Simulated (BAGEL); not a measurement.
# Si2H5ClO (SMILES O[SiH2][SiH2]Cl): HF/3-21G (density fitting with qzvpp-jkfit)

What is the vertical singlet–triplet gap of Si2H5ClO at HF/3-21G (density fitting with qzvpp-jkfit)? 

The calculation is run with BAGEL 1.2.2.

1 further run of the same task is left out (it didn't finish).

**1. The molecule**

Si2H5ClO: 9 atoms, total charge 0, spin state singlet. SMILES: `O[SiH2][SiH2]Cl`. The coordinates come from a PBE0-D4/def2-TZVP relaxation. This is one conformer, not always the lowest.

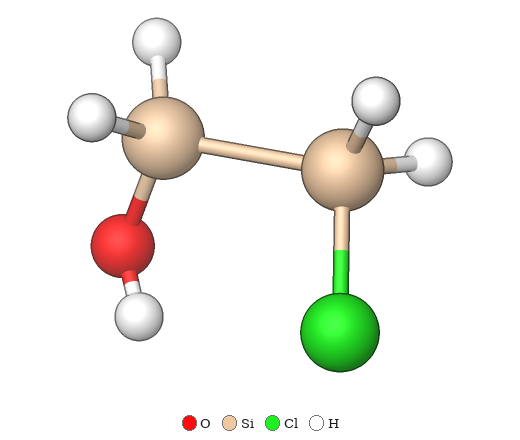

The structure, seen from a chosen angle (oxygen red, silicon light orange, chlorine green, hydrogen white).

**2. The energy at HF/3-21G (density fitting with qzvpp-jkfit)**

job.json reads:

```json
{ "bagel": [

{
  "title": "molecule",
  "basis": "3-21g",
  "df_basis": "qzvpp-jkfit",
  "angstrom": true,
  "geometry": [
    { "atom": "O", "xyz": [   -1.940600,    0.469000,   -0.094400 ] },
    { "atom": "Si", "xyz": [   -0.430800,    0.947000,    0.365300 ] },
    { "atom": "Si", "xyz": [    1.118900,   -0.645500,   -0.395400 ] },
    { "atom": "Cl", "xyz": [    0.206900,   -2.468800,    0.006900 ] },
    { "atom": "H", "xyz": [   -2.152000,   -0.459100,    0.028600 ] },
    { "atom": "H", "xyz": [   -0.204500,    2.284700,   -0.234700 ] },
    { "atom": "H", "xyz": [   -0.300400,    1.050600,    1.846400 ] },
    { "atom": "H", "xyz": [    1.369800,   -0.599200,   -1.858100 ] },
    { "atom": "H", "xyz": [    2.421200,   -0.625100,    0.318400 ] }
  ]
},
{
  "title": "hf",
  "charge": 0
},
{
  "title": "print",
  "file": "orbitals.molden",
  "orbitals": true
}

]}
```

On the command line:

```
$ BAGEL_NUM_THREADS=1 BAGEL job.json > job.out
```

Standard output:

```text
* using 1 threads per process

  ===============================================================
  ===============================================================

  *** Geometry ***

  { "atom" : "O", "xyz" : [     -3.667203,      0.886282,     -0.178390 ] },
  { "atom" : "Si", "xyz" : [     -0.814094,      1.789571,      0.690317 ] },
  { "atom" : "Si", "xyz" : [      2.114415,     -1.219818,     -0.747198 ] },
  { "atom" : "Cl", "xyz" : [      0.390984,     -4.665356,      0.013039 ] },
  { "atom" : "H", "xyz" : [     -4.066691,     -0.867573,      0.054046 ] },
  { "atom" : "H", "xyz" : [     -0.386449,      4.317457,     -0.443519 ] },
  { "atom" : "H", "xyz" : [     -0.567674,      1.985346,      3.489190 ] },
  { "atom" : "H", "xyz" : [      2.588547,     -1.132324,     -3.511300 ] },
  { "atom" : "H", "xyz" : [      4.575405,     -1.181268,      0.601689 ] },

  Number of auxiliary basis functions:      551

  Since a DF basis is specified, we compute 2- and 3-index integrals:
    o Being stored without compression. Storage requirement is 0.015 GB

  Number of basis functions:       58
  Number of electrons      :       58

    * METHOD: MOLECULE                             0.24

  *** RHF ***

  === Nuclear Repulsion ===
   273.9063606204

      * DIIS with orbital gradients will be used.

  === RHF iteration (3-21g) ===
      0      -1109.36106793          0.02043064           0.07
      1      -1109.45637949          0.01248739           0.06
      2      -1109.49463906          0.00116819           0.06
      3      -1109.49528077          0.00022717           0.06
      4      -1109.49532100          0.00005491           0.06
      5      -1109.49532342          0.00001341           0.07
      6      -1109.49532357          0.00000310           0.07
      7      -1109.49532358          0.00000073           0.06
      8      -1109.49532358          0.00000033           0.06
      9      -1109.49532358          0.00000008           0.06
     10      -1109.49532358          0.00000002           0.06
     11      -1109.49532358          0.00000001           0.06
    * SCF iteration converged.

    * Permanent dipole moment:
           (   -0.656504,    -0.602197,    -0.060468) a.u.

    * METHOD: HF                                   0.91

    * METHOD: PRINT                                0.01

  ===============================================================
```

Wall time 1.5 s (1 thread of Intel Xeon Platinum 8488C (Sapphire Rapids), shared host); peak memory 0.1 GiB.

**3. The triplet, same level**

input.json reads:

```json
{ "bagel": [

{
  "title": "molecule",
  "basis": "3-21g",
  "df_basis": "qzvpp-jkfit",
  "angstrom": true,
  "geometry": [
    { "atom": "O", "xyz": [   -1.940600,    0.469000,   -0.094400 ] },
    { "atom": "Si", "xyz": [   -0.430800,    0.947000,    0.365300 ] },
    { "atom": "Si", "xyz": [    1.118900,   -0.645500,   -0.395400 ] },
    { "atom": "Cl", "xyz": [    0.206900,   -2.468800,    0.006900 ] },
    { "atom": "H", "xyz": [   -2.152000,   -0.459100,    0.028600 ] },
    { "atom": "H", "xyz": [   -0.204500,    2.284700,   -0.234700 ] },
    { "atom": "H", "xyz": [   -0.300400,    1.050600,    1.846400 ] },
    { "atom": "H", "xyz": [    1.369800,   -0.599200,   -1.858100 ] },
    { "atom": "H", "xyz": [    2.421200,   -0.625100,    0.318400 ] }
  ]
},
{ "title": "uhf", "nopen": 2 },
{ "title": "print", "file": "orbitals.molden", "orbitals": true }

]}
```

On the command line:

```
$ BAGEL_NUM_THREADS=1 BAGEL input.json > input.out
```

Standard output:

```text
* using 1 threads per process

  ===============================================================
  ===============================================================

  *** Geometry ***

  { "atom" : "O", "xyz" : [     -3.667203,      0.886282,     -0.178390 ] },
  { "atom" : "Si", "xyz" : [     -0.814094,      1.789571,      0.690317 ] },
  { "atom" : "Si", "xyz" : [      2.114415,     -1.219818,     -0.747198 ] },
  { "atom" : "Cl", "xyz" : [      0.390984,     -4.665356,      0.013039 ] },
  { "atom" : "H", "xyz" : [     -4.066691,     -0.867573,      0.054046 ] },
  { "atom" : "H", "xyz" : [     -0.386449,      4.317457,     -0.443519 ] },
  { "atom" : "H", "xyz" : [     -0.567674,      1.985346,      3.489190 ] },
  { "atom" : "H", "xyz" : [      2.588547,     -1.132324,     -3.511300 ] },
  { "atom" : "H", "xyz" : [      4.575405,     -1.181268,      0.601689 ] },

  Number of auxiliary basis functions:      551

  Since a DF basis is specified, we compute 2- and 3-index integrals:
    o Being stored without compression. Storage requirement is 0.015 GB

  Number of basis functions:       58
  Number of electrons      :       58

    * METHOD: MOLECULE                             0.24

  *** Open-shell HF ***

  === Nuclear Repulsion ===
   273.9063606204

      * DIIS with orbital gradients will be used.

  === UHF iteration (3-21g) ===
      0      -1109.08966947          0.04133636           0.13
      1      -1109.18615923          0.03351014           0.13
      2      -1109.22760310          0.02490187           0.13
      3      -1109.26558368          0.00129985           0.13
      4      -1109.26684220          0.00068105           0.12
      5      -1109.26741920          0.00038716           0.13
      6      -1109.26774700          0.00021464           0.13
      7      -1109.26790781          0.00014652           0.13
      8      -1109.26798577          0.00010960           0.13
      9      -1109.26802764          0.00006955           0.12
     10      -1109.26804180          0.00004513           0.12
     11      -1109.26804578          0.00002247           0.12
     12      -1109.26804679          0.00001124           0.15
     13      -1109.26804699          0.00000729           0.12
     14      -1109.26804712          0.00000456           0.12
     15      -1109.26804716          0.00000258           0.12
     16      -1109.26804717          0.00000184           0.12
     17      -1109.26804719          0.00000130           0.12
     18      -1109.26804719          0.00000058           0.12
     19      -1109.26804720          0.00000030           0.12
     20      -1109.26804720          0.00000021           0.12
     21      -1109.26804720          0.00000011           0.12
     22      -1109.26804720          0.00000006           0.12
     23      -1109.26804720          0.00000004           0.13
     24      -1109.26804720          0.00000002           0.12
     25      -1109.26804720          0.00000001           0.12
     26      -1109.26804720          0.00000001           0.12
    * SCF iteration converged.

    * S^2 (UHF) is 2.0123

    * Permanent dipole moment:
           (    0.091392,    -0.792640,    -0.372279) a.u.

    * METHOD: UHF                                  3.51

    * METHOD: PRINT                                0.01

  ===============================================================
```

Run time: 4.2 s. Hardware: 1 thread of Intel Xeon Platinum 8488C (Sapphire Rapids), shared host; peak memory 0.11 GiB.

**4. What came out**

Level: HF/3-21G (density fitting with qzvpp-jkfit).

| quantity | value |
| --- | --- |
| singlet: total energy | -1109.49532 Eh |
| singlet: dipole moment | 2.27 D |
| singlet: HOMO energy | -10.93 eV |
| singlet: LUMO energy | 2.16 eV |
| singlet: HOMO–LUMO gap | 13.09 eV |
| triplet: total energy | -1109.26805 Eh |
| triplet: dipole moment | 2.24 D |
| triplet: ⟨S²⟩ | 2.012 |
| vertical energy of the triplet above the singlet | 6.185 eV |

What this shows: At this shape the triplet lies 6.18 eV (143 kcal/mol) above the singlet.
